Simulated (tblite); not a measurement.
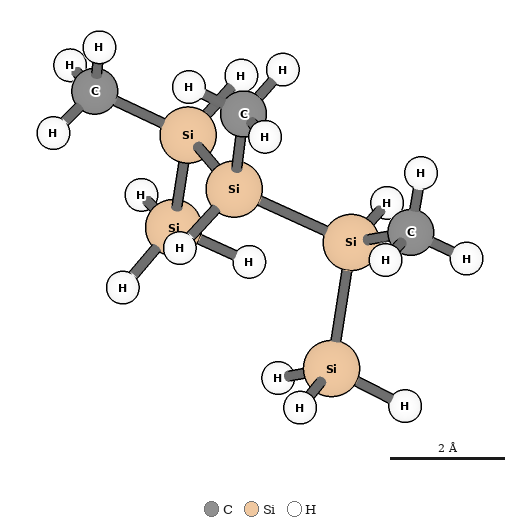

Fig. 1: The structure as given in the input (ball-and-stick view, seen at a tilt).

**Run report: C3H18Si5, geometry relaxation (part 1 of 2)**

- system: C3H18Si5
- method: GFN2-xTB geometry optimisation, gas phase (tblite 0.8.0)

### The input
```
{"job": {"xc": "GFN2-xTB", "basis": "xTB", "kind": "relax"}, "charge": 0, "multiplicity": 1}
C     -3.144000    -1.072700    -0.722300
Si    -1.754000     0.133200    -0.810800
Si    -2.410800     2.138800     0.085600
Si     0.002000    -0.636500     0.467400
C     -0.076000    -2.491600     0.572100
Si     1.994800    -0.041900    -0.499700
C      3.392700    -0.689600     0.525000
Si     2.131900     2.251700    -0.597100
H     -4.003700    -0.719000    -1.303500
H     -3.499700    -1.229100     0.310600
H     -2.867300    -2.046600    -1.129000
H     -1.300500     0.276600    -2.210200
H     -3.507000     2.731900    -0.739800
H     -1.272800     3.087800     0.135800
H     -2.941700     1.946300     1.461600
H     -0.084900    -0.082500     1.862800
H      0.751800    -2.889100     1.163800
H     -1.007500    -2.830000     1.032800
H     -0.020800    -2.944100    -0.422500
H      2.074600    -0.634300    -1.854800
H      3.352800    -1.778300     0.601800
H      3.364700    -0.293600     1.550300
H      4.367300    -0.418200     0.107800
H      1.991100     2.813100     0.762500
H      3.430000     2.670900    -1.176700
H      1.015900     2.769500    -1.445500
```

The first line tells a small driver script what to run in tblite; the rest is the geometry in Å.

Launch command:
```bash
OMP_NUM_THREADS=1 python <driver script> task.json out
```

### What the program printed
```
step      E/eV     max force
  0    -657.56983    1.694
  1    -657.67995    0.425
  2    -657.70591    0.262
  3    -657.72656    0.302
  4    -657.74055    0.388
  5    -657.76276    0.410
  6    -657.78672    0.335
  7    -657.81187    0.438
  8    -657.82817    0.321
  9    -657.83753    0.200
 10    -657.84358    0.183
 11    -657.84832    0.169
 12    -657.85287    0.161
 13    -657.85810    0.188
 14    -657.86420    0.222
 15    -657.87055    0.202
 16    -657.87579    0.178
 17    -657.87911    0.152
 18    -657.88118    0.107
 19    -657.88266    0.074
 20    -657.88370    0.081
 21    -657.88457    0.085
 22    -657.88553    0.074
 23    -657.88670    0.080
 24    -657.88799    0.118
 25    -657.88916    0.109
 26    -657.89011    0.062
 27    -657.89094    0.063
 28    -657.89166    0.055
 29    -657.89220    0.066
 30    -657.89263    0.042
 31    -657.89301    0.044
 32    -657.89339    0.042
 33    -657.89373    0.046
 34    -657.89396    0.033
 35    -657.89396    0.033
 36    -657.89404    0.027
 37    -657.89425    0.031
 38    -657.89432    0.037
 39    -657.89452    0.032
 40    -657.89463    0.020
 41    -657.89473    0.021
 42    -657.89484    0.043
 43    -657.89504    0.063
 44    -657.89526    0.060
 45    -657.89545    0.035
 46    -657.89560    0.024
 47    -657.89574    0.030
 48    -657.89592    0.046
 49    -657.89609    0.042
 50    -657.89624    0.025
 51    -657.89639    0.026
 52    -657.89658    0.038
 53    -657.89682    0.052
 54    -657.89708    0.044
 55    -657.89729    0.028
 56    -657.89746    0.026
 57    -657.89761    0.028
 58    -657.89775    0.029
 59    -657.89787    0.023
 60    -657.89796    0.023
 61    -657.89805    0.022
 62    -657.89814    0.026
 63    -657.89823    0.029
 64    -657.89832    0.028
 65    -657.89841    0.027
 66    -657.89850    0.023
 67    -657.89860    0.022
 68    -657.89871    0.025
 69    -657.89882    0.028
 70    -657.89893    0.024
 71    -657.89901    0.017
 72    -657.89907    0.016
 73    -657.89915    0.024
 74    -657.89925    0.033
 75    -657.89935    0.031
 76    -657.89942    0.016
 77    -657.89944    0.008
 78    -657.89945    0.009
 79    -657.89947    0.014
 80    -657.89950    0.017
 81    -657.89954    0.018
 82    -657.89959    0.020
 83    -657.89963    0.018
 84    -657.89967    0.012
 85    -657.89971    0.014
 86    -657.89975    0.017
 87    -657.89981    0.025
 88    -657.89989    0.029
 89    -657.89998    0.025
 90    -657.90005    0.021
 91    -657.90011    0.013
 92    -657.90016    0.017
 93    -657.90021    0.017
 94    -657.90028    0.022
 95    -657.90036    0.023
 96    -657.90042    0.018
 97    -657.90047    0.014
 98    -657.90050    0.012
 99    -657.90054    0.012
100    -657.90057    0.012
101    -657.90059    0.010
102    -657.90061    0.008
103    -657.90063    0.008
104    -657.90065    0.013
105    -657.90068    0.014
106    -657.90069    0.008
107    -657.90070    0.005
108    -657.90070    0.004
109    -657.90071    0.007
110    -657.90072    0.011
111    -657.90073    0.011
112    -657.90074    0.009
113    -657.90075    0.005
114    -657.90076    0.004
115    -657.90076    0.007
116    -657.90077    0.011
117    -657.90079    0.013
118    -657.90080    0.011
119    -657.90081    0.010
120    -657.90083    0.012
121    -657.90086    0.016
122    -657.90088    0.015
123    -657.90090    0.009
124    -657.90091    0.007
125    -657.90092    0.010
126    -657.90093    0.012
127    -657.90094    0.009
128    -657.90095    0.007
129    -657.90096    0.008
130    -657.90097    0.012
131    -657.90098    0.012
132    -657.90099    0.007
133    -657.90099    0.005
134    -657.90100    0.007
135    -657.90100    0.009
136    -657.90101    0.011
137    -657.90102    0.008
138    -657.90102    0.005
139    -657.90103    0.007
140    -657.90103    0.009
141    -657.90104    0.013
142    -657.90106    0.016
143    -657.90107    0.013
144    -657.90108    0.007
145    -657.90109    0.007
146    -657.90110    0.007
147    -657.90111    0.007
148    -657.90111    0.005
149    -657.90111    0.005
150    -657.90112    0.007
151    -657.90113    0.007
152    -657.90114    0.008
153    -657.90115    0.006
154    -657.90115    0.005
155    -657.90116    0.005
156    -657.90116    0.005
157    -657.90117    0.007
158    -657.90117    0.007
159    -657.90118    0.006
160    -657.90118    0.004
161    -657.90119    0.004
162    -657.90119    0.005
163    -657.90120    0.007
164    -657.90121    0.010
165    -657.90122    0.011
166    -657.90123    0.010
167    -657.90125    0.006
168    -657.90126    0.009
169    -657.90128    0.013
170    -657.90130    0.014
171    -657.90133    0.011
172    -657.90135    0.010
173    -657.90138    0.013
174    -657.90141    0.019
175    -657.90144    0.021
176    -657.90147    0.013
177    -657.90149    0.008
178    -657.90150    0.008
179    -657.90151    0.013
180    -657.90153    0.016
181    -657.90156    0.016
182    -657.90158    0.010
183    -657.90159    0.004
184    -657.90159    0.005
185    -657.90160    0.005
186    -657.90160    0.006
187    -657.90161    0.006
188    -657.90161    0.007
189    -657.90162    0.009
190    -657.90163    0.008
191    -657.90164    0.008
192    -657.90165    0.013
193    -657.90167    0.014
194    -657.90169    0.012
195    -657.90171    0.008
196    -657.90172    0.009
197    -657.90174    0.010
198    -657.90175    0.012
199    -657.90177    0.009
200    -657.90178    0.007
201    -657.90179    0.006
202    -657.90180    0.009
203    -657.90181    0.009
204    -657.90181    0.008
205    -657.90182    0.005
206    -657.90183    0.004
207    -657.90183    0.005
208    -657.90184    0.004
```

### Trajectory as extended XYZ (Å, eV, eV/Å), 12 frames, from step=0 to step=208
```
26
Properties=species:S:1:pos:R:3:forces:R:3 step=0 energy=-657.56983
C    -3.1440   -1.0727   -0.7223   -1.4160  -0.9290   0.0280
Si   -1.7540    0.1332   -0.8108    1.0370   0.9340   0.1560
Si   -2.4108    2.1388    0.0856   -0.3980   0.4220  -0.0870
Si    0.0020   -0.6365    0.4674   -0.0400   0.7760   0.2390
C    -0.0760   -2.4916    0.5721   -0.0900  -1.1280   0.2190
Si    1.9948   -0.0419   -0.4997   -0.6860   0.5810  -0.6650
C     3.3927   -0.6896    0.5250    1.1220  -0.4560   0.7800
Si    2.1319    2.2517   -0.5971   -0.0260   0.1870  -0.2800
H    -4.0037   -0.7190   -1.3035    0.0980  -0.1710   0.1510
H    -3.4997   -1.2291    0.3106    0.2020   0.0630  -0.4730
H    -2.8673   -2.0466   -1.1290   -0.0880   0.0670   0.1000
H    -1.3005    0.2766   -2.2102   -0.1150  -0.0670  -0.0380
H    -3.5070    2.7319   -0.7398    0.3250  -0.0100   0.3810
H    -1.2728    3.0878    0.1358   -0.3500  -0.1700   0.0420
H    -2.9417    1.9463    1.4616    0.1280   0.1750  -0.3490
H    -0.0849   -0.0825    1.8628   -0.0010  -0.2120  -0.2880
H     0.7518   -2.8891    1.1638   -0.1820  -0.0670  -0.1000
H    -1.0075   -2.8300    1.0328    0.1970  -0.0520  -0.0610
H    -0.0208   -2.9441   -0.4225    0.0090   0.0760   0.2350
H     2.0746   -0.6343   -1.8548    0.1210  -0.0350   0.0630
H     3.3528   -1.7783    0.6018    0.1310   0.1450   0.0230
H     3.3647   -0.2936    1.5503   -0.0230  -0.1280  -0.3600
H     4.3673   -0.4182    0.1078   -0.1380  -0.1380   0.1200
H     1.9911    2.8131    0.7625    0.0620   0.0520  -0.2930
H     3.4300    2.6709   -1.1767   -0.3210   0.1350   0.1570
H     1.0159    2.7695   -1.4455    0.4410  -0.0480   0.3000
26
Properties=species:S:1:pos:R:3:forces:R:3 step=18 energy=-657.88118
C    -3.2307   -1.1041   -0.7407   -0.0150   0.0170  -0.0390
Si   -1.8071    0.1682   -0.7572    0.0400  -0.0380   0.0790
Si   -2.5069    2.2203    0.0544   -0.0250   0.0290   0.0200
Si    0.0105   -0.6987    0.4324    0.0180  -0.0210   0.0360
C    -0.0809   -2.6056    0.6026    0.0000   0.0510  -0.0030
Si    2.0497   -0.0075   -0.4885   -0.0110  -0.0260   0.0410
C     3.4907   -0.7184    0.5450    0.0190   0.0090   0.0030
Si    2.2002    2.3004   -0.6404    0.0060   0.0180   0.0130
H    -4.0759   -0.7690   -1.3311   -0.0910   0.0340  -0.0460
H    -3.5905   -1.2887    0.2668    0.0100   0.0130   0.0360
H    -2.9105   -2.0555   -1.1526    0.0270  -0.0410  -0.0030
H    -1.3995    0.2666   -2.1785   -0.0420   0.0260  -0.0090
H    -3.5669    2.9299   -0.6660   -0.0300  -0.0300  -0.0470
H    -1.3763    3.1532    0.1082   -0.0080  -0.0410   0.0180
H    -3.0130    2.0690    1.4236    0.0150   0.0340   0.0000
H    -0.0741   -0.2068    1.8330    0.0080  -0.0310  -0.0460
H     0.7348   -2.9934    1.2062    0.0070   0.0070  -0.0050
H    -1.0088   -2.9198    1.0720   -0.0090   0.0000  -0.0050
H    -0.0260   -3.0859   -0.3703    0.0030   0.0020   0.0000
H     2.2053   -0.6360   -1.8189    0.0340   0.0190  -0.0330
H     3.4401   -1.8009    0.6057   -0.0190  -0.0340  -0.0140
H     3.4627   -0.3371    1.5605   -0.0170   0.0280   0.0530
H     4.4612   -0.4642    0.1321    0.0500   0.0270  -0.0480
H     2.0466    2.8996    0.6904    0.0040   0.0160  -0.0240
H     3.4320    2.8717   -1.1933    0.0180  -0.0360   0.0070
H     1.1122    2.8353   -1.4673    0.0060  -0.0320   0.0150
26
Properties=species:S:1:pos:R:3:forces:R:3 step=37 energy=-657.89425
C    -3.2630   -1.1025   -0.7435   -0.0080  -0.0050   0.0020
Si   -1.8291    0.1614   -0.7256   -0.0110   0.0030   0.0100
Si   -2.5399    2.2183    0.0702   -0.0010  -0.0070  -0.0050
Si    0.0181   -0.7085    0.4185    0.0130  -0.0270  -0.0060
C    -0.0777   -2.6128    0.5940    0.0010  -0.0010  -0.0050
Si    2.0692   -0.0099   -0.4747    0.0010   0.0010   0.0040
C     3.5187   -0.7151    0.5519    0.0070  -0.0020   0.0070
Si    2.2210    2.2971   -0.6269    0.0040  -0.0050  -0.0020
H    -4.1028   -0.7577   -1.3409    0.0060   0.0040   0.0050
H    -3.6330   -1.2946    0.2603    0.0030   0.0080  -0.0020
H    -2.9381   -2.0531   -1.1576   -0.0090   0.0040   0.0000
H    -1.4573    0.3084   -2.1544    0.0030  -0.0090   0.0140
H    -3.5898    2.8845   -0.7063   -0.0040  -0.0050   0.0000
H    -1.3964    3.1345    0.1027   -0.0100   0.0080   0.0010
H    -3.0513    2.1425    1.4422   -0.0090  -0.0020  -0.0040
H    -0.0529   -0.2373    1.8240   -0.0010   0.0160   0.0040
H     0.7366   -2.9963    1.2034   -0.0110   0.0060  -0.0160
H    -1.0078   -2.9206    1.0649    0.0150   0.0010  -0.0150
H    -0.0216   -3.1042   -0.3736    0.0000   0.0130   0.0060
H     2.2643   -0.5986   -1.8201   -0.0090  -0.0110   0.0010
H     3.4712   -1.7992    0.6055    0.0060   0.0040   0.0020
H     3.4941   -0.3370    1.5703    0.0020  -0.0010  -0.0010
H     4.4843   -0.4525    0.1277   -0.0030   0.0040   0.0040
H     2.0669    2.9461    0.6783    0.0050  -0.0030   0.0000
H     3.4636    2.8304   -1.1920    0.0050  -0.0030  -0.0010
H     1.1317    2.7990   -1.4703    0.0070   0.0090  -0.0030
26
Properties=species:S:1:pos:R:3:forces:R:3 step=56 energy=-657.89746
C    -3.2821   -1.0920   -0.7257    0.0170   0.0090  -0.0020
Si   -1.8332    0.1562   -0.7072   -0.0040   0.0110   0.0040
Si   -2.5720    2.2115    0.0646    0.0000   0.0040   0.0040
Si    0.0224   -0.7009    0.4344    0.0010  -0.0140  -0.0080
C    -0.0682   -2.6077    0.5708   -0.0010   0.0160  -0.0060
Si    2.0745   -0.0191   -0.4690   -0.0040   0.0120  -0.0070
C     3.5310   -0.7064    0.5608   -0.0110   0.0030  -0.0010
Si    2.2510    2.2845   -0.6381    0.0010   0.0080   0.0040
H    -4.1170   -0.7308   -1.3211    0.0090  -0.0070   0.0080
H    -3.6543   -1.2814    0.2780    0.0100  -0.0030  -0.0150
H    -2.9697   -2.0437   -1.1464   -0.0190  -0.0050   0.0140
H    -1.4489    0.2860   -2.1346   -0.0090   0.0020   0.0090
H    -3.6258    2.8500   -0.7294   -0.0050   0.0000  -0.0010
H    -1.4514    3.1541    0.1082    0.0050   0.0050  -0.0090
H    -3.0975    2.1359    1.4311   -0.0140  -0.0030   0.0010
H    -0.0429   -0.2313    1.8402   -0.0050  -0.0090   0.0070
H     0.7465   -3.0065    1.1696   -0.0150   0.0060  -0.0160
H    -0.9991   -2.9316    1.0287    0.0170  -0.0040  -0.0110
H    -0.0079   -3.0652   -0.4132   -0.0020  -0.0160   0.0210
H     2.2529   -0.6363   -1.8035    0.0040   0.0020  -0.0080
H     3.4998   -1.7910    0.6118    0.0090   0.0030   0.0120
H     3.4934   -0.3283    1.5788    0.0110  -0.0120   0.0050
H     4.4944   -0.4267    0.1423   -0.0090  -0.0010   0.0030
H     2.1031    2.9269    0.6713    0.0070   0.0060   0.0010
H     3.5052    2.8001   -1.1944    0.0020  -0.0060  -0.0030
H     1.1748    2.8164   -1.4797    0.0060  -0.0080  -0.0050
```

Run time: a run of the GFN2-xTB geometry optimisation behind this (26 atoms in its input) took 2.7 s of wall time on one thread of Arm Neoverse V2. The host was shared, so the time is rough.
